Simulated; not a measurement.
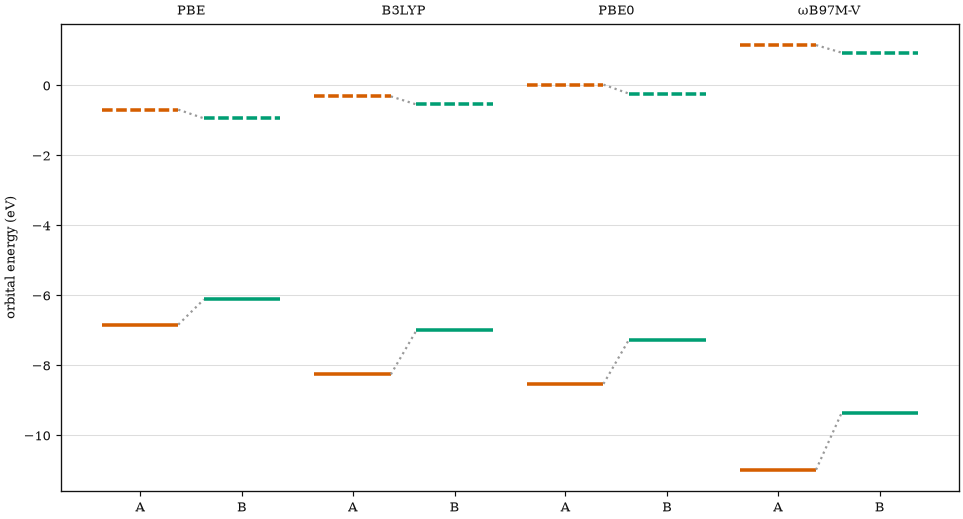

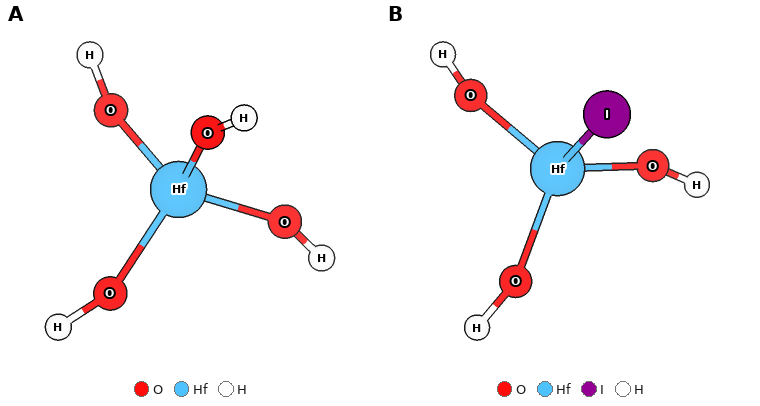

One change: A, HfH₄O₄ (SMILES [OH][Hf]([OH])([OH])[OH]), becomes B, HfH₃O₃I (SMILES [OH][Hf]([OH])([OH])[I]). OH on Hf is replaced by I. HOMO (solid) and LUMO (dashed) computed in def2-TZVPP at PBE0-D4/def2-TZVP geometries, both minima by their frequencies, gas phase. Empty levels above zero depend strongly on the basis.

### What does the change do to HOMO and LUMO?

PBE: the HOMO rises by 0.72 eV, the LUMO falls by 0.25 eV, and the separation goes from 6.14 to 5.18 eV. B3LYP: the HOMO rises by 1.26 eV, the LUMO falls by 0.23 eV, and the separation goes from 7.94 to 6.46 eV. PBE0: the HOMO rises by 1.27 eV, the LUMO falls by 0.26 eV, and the separation goes from 8.55 to 7.03 eV. ωB97M-V: the HOMO rises by 1.62 eV, the LUMO falls by 0.22 eV, and the separation goes from 12.14 to 10.30 eV.

### Do the functionals agree on the effect?

They agree on the direction for both levels; the HOMO shift lies between 0.72 and 1.62 eV and the LUMO shift between −0.26 and −0.22 eV, while the separations themselves differ by up to 6.0 eV between functionals.

Caveats: core potentials past krypton; spin-orbit coupling is left out, and with I and Hf it can shift these values.
